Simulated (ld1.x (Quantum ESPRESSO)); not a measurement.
# Pseudopotential generation for neodymium: PAW, PBE, part 2 of 2

Task: generate the file, and judge it by its errors in other configurations, its logarithmic derivatives, its ghosts and its cutoff.

ld1.x (Quantum ESPRESSO) 7.5; PBE, scalar-relativistic. The steps go on from the part before.

## Step 3: Configuration tests

Input file Nd.test.in:

```
 &input
   title='Nd', zed=60., rel=1, dft='PBE', iswitch=2,
   config='[Xe] 4f4 5d0 6s2 6p0'
 /
 &test
   file_pseudo='Nd.UPF', nconf=8,
   configts(1)='4f4 5s2 5p6 5d0 6s2 6p0',
   configts(2)='4f4 5s2 5p6 5d0 6s1 6p0',
   configts(3)='4f4 5s2 5p6 5d0 6s0 6p0',
   configts(4)='4f3 5s2 5p6 5d0 6s0 6p0',
   configts(5)='4f4 5s2 5p6 5d1 6s1 6p0',
   configts(6)='4f4 5s2 5p6 5d0 6s1.5 6p0',
   configts(7)='4f2 5s2 5p6 5d0 6s0 6p0',
   configts(8)='4f3 5s2 5p6 5d1 6s1 6p0'
 /
```

Started as:

```bash
ld1.x < Nd.test.in > Nd.test.out
```

Nd.test.out, the pseudopotential blocks, each with the warnings that came before it:

```text
     ---------------------- Testing the pseudopotential ----------------------

     Nd
     scalar relativistic calculation

     atomic number is 60.00   valence charge is 14.00
     dft =SLA  PW   PBX  PBC   lsd =0 sic =0 latt =0  beta=0.20 tr2=1.0E-14
     mesh =1257 r(mesh) = 100.04854 xmin = -7.00 dx = 0.01250

     n l     nl             e AE (Ry)        e PS (Ry)    De AE-PS (Ry)
     4 3     4F   1( 4.00)       -0.12871       -0.12879        0.00008
     1 0     5S   1( 2.00)       -2.97396       -2.97406        0.00009
     2 1     5P   1( 6.00)       -1.62347       -1.62356        0.00009
     3 2     5D   1( 0.00)       -0.14092       -0.14097        0.00005
     2 0     6S   1( 2.00)       -0.25737       -0.25740        0.00003
     3 1     6P   1( 0.00)       -0.09054       -0.09057        0.00003

     eps = 7.8E-15  iter =  9

     Etot =  -19247.976098 Ry,   -9623.988049 Ha, -261882.056035 eV
     Etotps =  -536.963282 Ry,    -268.481641 Ha,   -7305.757629 eV

     Ekin =     221.086964 Ry,     110.543482 Ha,    3008.041386 eV
     Encl =    -415.056890 Ry,    -207.528445 Ha,   -5647.136677 eV
     Ehrt =     101.263435 Ry,      50.631717 Ha,    1377.759216 eV
     Ecxc =    -444.256790 Ry,    -222.128395 Ha,   -6044.421553 eV
     (Ecc =     -92.837354 Ry,     -46.418677 Ha,   -1263.116553 eV)

     ---------------------- End of pseudopotential test ----------------------

     ---------------------- Testing the pseudopotential ----------------------

     Nd
     scalar relativistic calculation

     atomic number is 60.00   valence charge is 14.00
     dft =SLA  PW   PBX  PBC   lsd =0 sic =0 latt =0  beta=0.20 tr2=1.0E-14
     mesh =1257 r(mesh) = 100.04854 xmin = -7.00 dx = 0.01250

     n l     nl             e AE (Ry)        e PS (Ry)    De AE-PS (Ry)
     4 3     4F   1( 4.00)       -0.56207       -0.56109       -0.00098
     1 0     5S   1( 2.00)       -3.41257       -3.41294        0.00037
     2 1     5P   1( 6.00)       -2.06109       -2.06143        0.00033
     3 2     5D   1( 0.00)       -0.53759       -0.53774        0.00015
     2 0     6S   1( 1.00)       -0.60255       -0.60265        0.00009
     3 1     6P   1( 0.00)       -0.38499       -0.38317       -0.00182

     eps = 9.5E-15  iter = 13

     Etot =  -19247.549946 Ry,   -9623.774973 Ha, -261876.257938 eV
     Etotps =  -536.536905 Ry,    -268.268453 Ha,   -7299.956483 eV
     dEtot_ae =       0.426152 Ry
     dEtot_ps =       0.426376 Ry,   Delta E=      -0.000224 Ry

     Ekin =     220.974411 Ry,     110.487205 Ha,    3006.510018 eV
     Encl =    -408.933455 Ry,    -204.466727 Ha,   -5563.823095 eV
     Ehrt =      95.427711 Ry,      47.713855 Ha,    1298.360148 eV
     Ecxc =    -444.005572 Ry,    -222.002786 Ha,   -6041.003554 eV
     (Ecc =     -92.837354 Ry,     -46.418677 Ha,   -1263.116553 eV)

     ---------------------- End of pseudopotential test ----------------------

     ---------------------- Testing the pseudopotential ----------------------

     Nd
     scalar relativistic calculation

     atomic number is 60.00   valence charge is 14.00
     dft =SLA  PW   PBX  PBC   lsd =0 sic =0 latt =0  beta=0.20 tr2=1.0E-14
     mesh =1257 r(mesh) = 100.04854 xmin = -7.00 dx = 0.01250

     n l     nl             e AE (Ry)        e PS (Ry)    De AE-PS (Ry)
     4 3     4F   1( 4.00)       -1.07123       -1.07187        0.00064
     1 0     5S   1( 2.00)       -3.92700       -3.92937        0.00237
     2 1     5P   1( 6.00)       -2.57111       -2.57316        0.00205
     3 2     5D   1( 0.00)       -0.99726       -0.99847        0.00121
     2 0     6S   1( 0.00)       -0.98448       -0.98492        0.00044
     3 1     6P   1( 0.00)       -0.70745       -0.69468       -0.01276  !

     eps = 4.0E-15  iter = 13

     Etot =  -19246.757139 Ry,   -9623.378569 Ha, -261865.471244 eV
     Etotps =  -535.743623 Ry,    -267.871811 Ha,   -7289.163326 eV
     dEtot_ae =       1.218960 Ry
     dEtot_ps =       1.219659 Ry,   Delta E=      -0.000699 Ry

     Ekin =     220.268216 Ry,     110.134108 Ha,    2996.901750 eV
     Encl =    -401.287998 Ry,    -200.643999 Ha,   -5459.801352 eV
     Ehrt =      89.007801 Ry,      44.503900 Ha,    1211.012824 eV
     Ecxc =    -443.731642 Ry,    -221.865821 Ha,   -6037.276547 eV
     (Ecc =     -92.837354 Ry,     -46.418677 Ha,   -1263.116553 eV)

     ---------------------- End of pseudopotential test ----------------------

     Warning: n=1, l=0 expected 0 nodes, found 1
     Warning: n=2, l=1 expected 0 nodes, found 2
     Warning: n=3, l=2 expected 0 nodes, found 1
     ---------------------- Testing the pseudopotential ----------------------

     Nd
     scalar relativistic calculation

     atomic number is 60.00   valence charge is 14.00
     dft =SLA  PW   PBX  PBC   lsd =0 sic =0 latt =0  beta=0.20 tr2=1.0E-14
     mesh =1257 r(mesh) = 100.04854 xmin = -7.00 dx = 0.01250

     n l     nl             e AE (Ry)        e PS (Ry)    De AE-PS (Ry)
     4 3     4F   1( 3.00)       -2.26253       -2.44148        0.17895  !
     1 0     5S   1( 2.00)       -4.95712       -5.02529        0.06817  !
     2 1     5P   1( 6.00)       -3.53154       -3.58295        0.05141  !
     3 2     5D   1( 0.00)       -1.77290       -1.77290        0.00000
     2 0     6S   1( 0.00)       -1.56798       -1.57795        0.00996  !
     3 1     6P   1( 0.00)       -1.21126       -1.19760       -0.01366  !

     eps = 4.3E-15  iter = 35

     Etot =  -19245.107187 Ry,   -9622.553593 Ha, -261843.022501 eV
     Etotps =  -534.020459 Ry,    -267.010229 Ha,   -7265.718483 eV
     dEtot_ae =       2.868912 Ry
     dEtot_ps =       2.942823 Ry,   Delta E=      -0.073911 Ry

     Ekin =     200.620056 Ry,     100.310028 Ha,    2729.574914 eV
     Encl =    -368.754391 Ry,    -184.377195 Ha,   -5017.159077 eV
     Ehrt =      75.779367 Ry,      37.889683 Ha,    1031.030810 eV
     Ecxc =    -441.665491 Ry,    -220.832745 Ha,   -6009.165130 eV
     (Ecc =     -92.837354 Ry,     -46.418677 Ha,   -1263.116553 eV)

     ---------------------- End of pseudopotential test ----------------------

     ---------------------- Testing the pseudopotential ----------------------

     Nd
     scalar relativistic calculation

     atomic number is 60.00   valence charge is 14.00
     dft =SLA  PW   PBX  PBC   lsd =0 sic =0 latt =0  beta=0.20 tr2=1.0E-14
     mesh =1257 r(mesh) = 100.04854 xmin = -7.00 dx = 0.01250

     n l     nl             e AE (Ry)        e PS (Ry)    De AE-PS (Ry)
     4 3     4F   1( 4.00)       -0.05019       -0.04652       -0.00366
     1 0     5S   1( 2.00)       -2.88748       -2.88609       -0.00138
     2 1     5P   1( 6.00)       -1.54264       -1.54160       -0.00103
     3 2     5D   1( 1.00)       -0.09422       -0.09437        0.00015
     2 0     6S   1( 1.00)       -0.22720       -0.22781        0.00061
     3 1     6P   1( 0.00)       -0.07612       -0.07602       -0.00010

     eps = 1.8E-15  iter = 16

     Etot =  -19247.850668 Ry,   -9623.925334 Ha, -261880.349468 eV
     Etotps =  -536.837404 Ry,    -268.418702 Ha,   -7304.044981 eV
     dEtot_ae =       0.125430 Ry
     dEtot_ps =       0.125877 Ry,   Delta E=      -0.000447 Ry

     Ekin =     221.393701 Ry,     110.696851 Ha,    3012.214759 eV
     Encl =    -416.241713 Ry,    -208.120857 Ha,   -5663.257018 eV
     Ehrt =     102.373270 Ry,      51.186635 Ha,    1392.859292 eV
     Ecxc =    -444.362662 Ry,    -222.181331 Ha,   -6045.862014 eV
     (Ecc =     -92.837354 Ry,     -46.418677 Ha,   -1263.116553 eV)

     ---------------------- End of pseudopotential test ----------------------

     ---------------------- Testing the pseudopotential ----------------------

     Nd
     scalar relativistic calculation

     atomic number is 60.00   valence charge is 14.00
     dft =SLA  PW   PBX  PBC   lsd =0 sic =0 latt =0  beta=0.20 tr2=1.0E-14
     mesh =1257 r(mesh) = 100.04854 xmin = -7.00 dx = 0.01250

     n l     nl             e AE (Ry)        e PS (Ry)    De AE-PS (Ry)
     4 3     4F   1( 4.00)       -0.33488       -0.33422       -0.00066
     1 0     5S   1( 2.00)       -3.18268       -3.18276        0.00008
     2 1     5P   1( 6.00)       -1.83202       -1.83210        0.00008
     3 2     5D   1( 0.00)       -0.33034       -0.33037        0.00003
     2 0     6S   1( 1.50)       -0.42454       -0.42458        0.00004
     3 1     6P   1( 0.00)       -0.23197       -0.23156       -0.00041

     eps = 4.5E-15  iter = 13

     Etot =  -19247.806210 Ry,   -9623.903105 Ha, -261879.744587 eV
     Etotps =  -536.793293 Ry,    -268.396647 Ha,   -7303.444821 eV
     dEtot_ae =       0.169888 Ry
     dEtot_ps =       0.169988 Ry,   Delta E=      -0.000100 Ry

     Ekin =     221.089610 Ry,     110.544805 Ha,    3008.077392 eV
     Encl =    -412.185968 Ry,    -206.092984 Ha,   -5608.075797 eV
     Ehrt =      98.438298 Ry,      49.219149 Ha,    1339.321269 eV
     Ecxc =    -444.135233 Ry,    -222.067617 Ha,   -6042.767685 eV
     (Ecc =     -92.837354 Ry,     -46.418677 Ha,   -1263.116553 eV)

     ---------------------- End of pseudopotential test ----------------------

     BEWARE! Errors in PS-KS equations
     Warning: n=2, l=0 expected 1 nodes, found 2
     Warning: n=3, l=1 expected 1 nodes, found 4
     Warning: n=4, l=3 expected 0 nodes, found 1
     ---------------------- Testing the pseudopotential ----------------------

     Nd
     scalar relativistic calculation

     atomic number is 60.00   valence charge is 14.00
     dft =SLA  PW   PBX  PBC   lsd =0 sic =0 latt =0  beta=0.20 tr2=1.0E-14
     mesh =1257 r(mesh) = 100.04854 xmin = -7.00 dx = 0.01250

     n l     nl             e AE (Ry)        e PS (Ry)    De AE-PS (Ry)
     4 3     4F   1( 2.00)       -3.65761       -5.47435        1.81674  !
     1 0     5S   1( 2.00)       -6.10296       -7.66007        1.55710  !
     2 1     5P   1( 6.00)       -4.59840       -4.59840        0.00000
     3 2     5D   1( 0.00)       -2.66043       -2.66043        0.00000
     2 0     6S   1( 0.00)       -2.22869       -2.22869        0.00000
     3 1     6P   1( 0.00)       -1.79880       -1.79880        0.00000

     eps = 1.9E-26  iter =  6

     Etot =  -19242.158684 Ry,   -9621.079342 Ha, -261802.906073 eV
     Etotps =  -475.482613 Ry,    -237.741306 Ha,   -6469.270511 eV
     dEtot_ae =       5.817415 Ry
     dEtot_ps =      61.480669 Ry,   Delta E=     -55.663254 Ry

     Ekin =     -53.859245 Ry,     -26.929622 Ha,    -732.792354 eV
     Encl =       0.000000 Ry,       0.000000 Ha,       0.000000 eV
     Ehrt =       0.000000 Ry,       0.000000 Ha,       0.000000 eV
     Ecxc =    -421.623368 Ry,    -210.811684 Ha,   -5736.478157 eV
     (Ecc =     -92.837354 Ry,     -46.418677 Ha,   -1263.116553 eV)

     ---------------------- End of pseudopotential test ----------------------

     ---------------------- Testing the pseudopotential ----------------------

     Nd
     scalar relativistic calculation

     atomic number is 60.00   valence charge is 14.00
     dft =SLA  PW   PBX  PBC   lsd =0 sic =0 latt =0  beta=0.20 tr2=1.0E-14
     mesh =1257 r(mesh) = 100.04854 xmin = -7.00 dx = 0.01250

     n l     nl             e AE (Ry)        e PS (Ry)    De AE-PS (Ry)
     4 3     4F   1( 3.00)       -0.95286       -1.07765        0.12479  !
     1 0     5S   1( 2.00)       -3.65763       -3.69738        0.03975  !
     2 1     5P   1( 6.00)       -2.25827       -2.28835        0.03008  !
     3 2     5D   1( 1.00)       -0.63002       -0.64679        0.01677  !
     2 0     6S   1( 1.00)       -0.64383       -0.64453        0.00070
     3 1     6P   1( 0.00)       -0.40848       -0.44604        0.03756  !

     eps = 2.0E-15  iter = 26

     Etot =  -19247.380659 Ry,   -9623.690329 Ha, -261873.954664 eV
     Etotps =  -536.326257 Ry,    -268.163129 Ha,   -7297.090471 eV
     dEtot_ae =       0.595440 Ry
     dEtot_ps =       0.637024 Ry,   Delta E=      -0.041585 Ry

     Ekin =     206.391385 Ry,     103.195692 Ha,    2808.097841 eV
     Encl =    -391.549647 Ry,    -195.774823 Ha,   -5327.304336 eV
     Ehrt =      91.608923 Ry,      45.804461 Ha,    1246.402889 eV
     Ecxc =    -442.776918 Ry,    -221.388459 Ha,   -6024.286866 eV
     (Ecc =     -92.837354 Ry,     -46.418677 Ha,   -1263.116553 eV)

     ---------------------- End of pseudopotential test ----------------------
```

1 test gave no usable energy difference (4f2 5s2 5p6 5d0 6s0 6p0).

Excitation and ionisation energies from 4f4 5s2 5p6 5d0 6s2 6p0, with the error of the potential. A star marks tests that logged a warning.

```tsv
valence configuration	charge	ΔE all-electron (eV)	error AE − PS (meV)
4f4 5s2 5p6 5d0 6s1 6p0	+1	5.798	-3.0
4f4 5s2 5p6 5d0 6s0 6p0	+2	16.585	-9.5
4f3 5s2 5p6 5d0 6s0 6p0 *	+3	39.034	-1006
4f4 5s2 5p6 5d1 6s1 6p0	0	1.707	-6.1
4f4 5s2 5p6 5d0 6s1.5 6p0	+0.5	2.311	-1.4
4f3 5s2 5p6 5d1 6s1 6p0	+1	8.101	-566
```

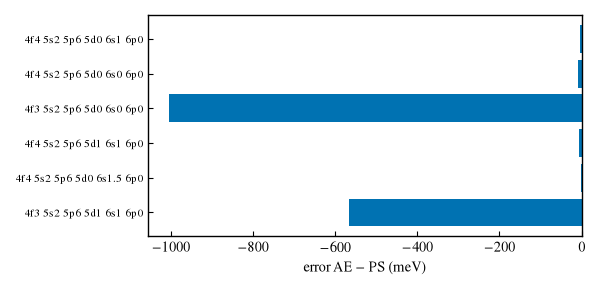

Error of the potential in each test configuration.

## Step 4: Scattering by logarithmic derivatives

Taken from the files of the generation run. The phase is arctan(r·u′/u) with u = r·R, unwrapped, with energies in Ry. A pole is an energy at which the radial function vanishes at the test radius. The pseudo phase is shifted by a multiple of π to meet the all-electron one at the reference energy. Levels narrower than the energy grid can be missing from the poles. Left out: s, p, where the overlap operator is not positive , so their phases aren't trusted. The last column is the largest difference on the grid between −1 and +1 Ry.

```tsv
channel	radius (bohr)	reference (Ry)	poles AE	poles PS	window around the reference with phases within 0.05 rad (Ry)	largest difference near zero (rad)
d	3.95	-0.14	0.15, 2.93	0.15, 2.10, 3.28	below 1.9	0.005
f	3.95	-0.13	-0.11, 1.93	-0.11, 1.93	the whole range	0.000
```

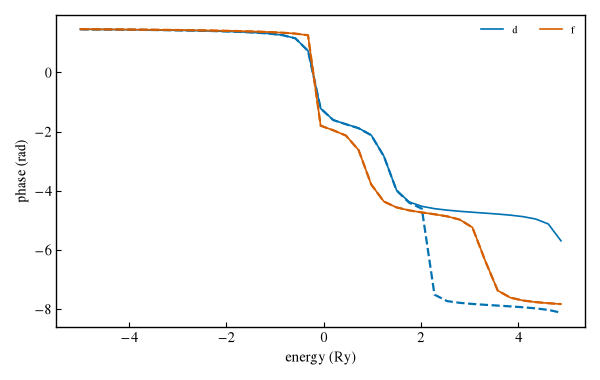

All-electron (solid) and pseudo (dashed) phases against energy.

## Step 5: Plane-wave convergence, by spherical Bessel functions

This step uses the generator's waves and projectors in a separate script. Basis: spherical Bessel functions vanishing at 20 bohr, q² up to the cutoff; potential fixed at the reference.

No cutoffs are read. The overlap operator is not positive in s, p (lowest eigenvalue -0.939), so the test is not defined there. The ghost test is not conclusive.

## Step 6: Outcome

What follows sums up all 2 parts.

```
                                                quantity                                                                                     value
                                                 cutoffs                                                                            not determined
                                            bound ghosts                                                                            not determined
                            largest test error (AE − PS)  -1006 meV, for 4f3 5s2 5p6 5d0 6s0 6p0 (one of 2 tests with a warning) (1 test unsolved)
largest phase difference near zero energy, channels read                                                                                 0.005 rad
         lowest eigenvalue of the overlap (Bessel basis)                                                                                -0.939 (p)
               density cutoff estimated by the generator                                                                                    615 Ry
```

The overlap operator is not positive definite in s, p, so a plane-wave run would break down once the basis is large enough. The worst unpolarised test, 4f3 5s2 5p6 5d0 6s0 6p0, is off by 1006 meV on 39.0 eV; by total energies transferability rates as poor. Of the tests 1 gave no usable energy difference, which is a warning in itself. No cutoffs are read. Ghosts could not be judged. Near zero energy the phases of the channels with partial waves that could be evaluated agree within 0.005 rad. These are tests on the free atom; a crystal test is still owed.

Run time: the run behind this took 3.3 s (wall time) on one thread of Arm Neoverse V1. The machine was shared with other jobs, which can slow a run.
